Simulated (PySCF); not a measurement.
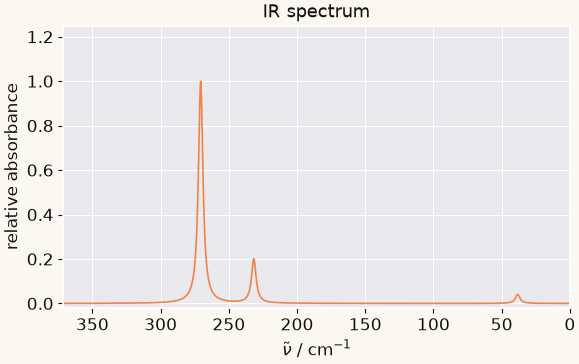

IR spectrum of YI₂⁺, singlet, at a minimum, with Y as the central atom. Unscaled harmonic wavenumbers and double-harmonic intensities, PBE0/def2-SVP (ECP) in PySCF 2.14.0, isolated molecule. Structures are the lowest points that the searches found. Degenerate modes count as one line, with their intensities summed. Lorentzian lines of 4 cm⁻¹ full width. Close modes add up in the curve.

### Which point group goes with this spectrum?

The calculation gave C2v. Its 3 modes give 3 distinct wavenumbers, 3 with an intensity of 0.05 km/mol or more.
```csv
cm⁻¹,km/mol,symmetry
38.3,3.4,a1
231.7,16.3,a1
270.6,82.4,b2
```

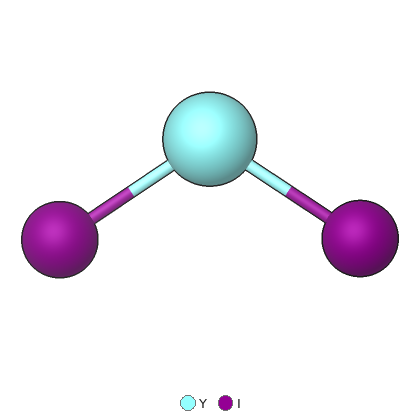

Caveats: closed-shell stability not tested; double-zeta basis on some or all atoms.

Run time: one of the runs behind this, made with PySCF (3 atoms in its input), took 58 s (wall time) on 2 threads of Arm Neoverse N1. The host was shared with other jobs, which can slow a run.
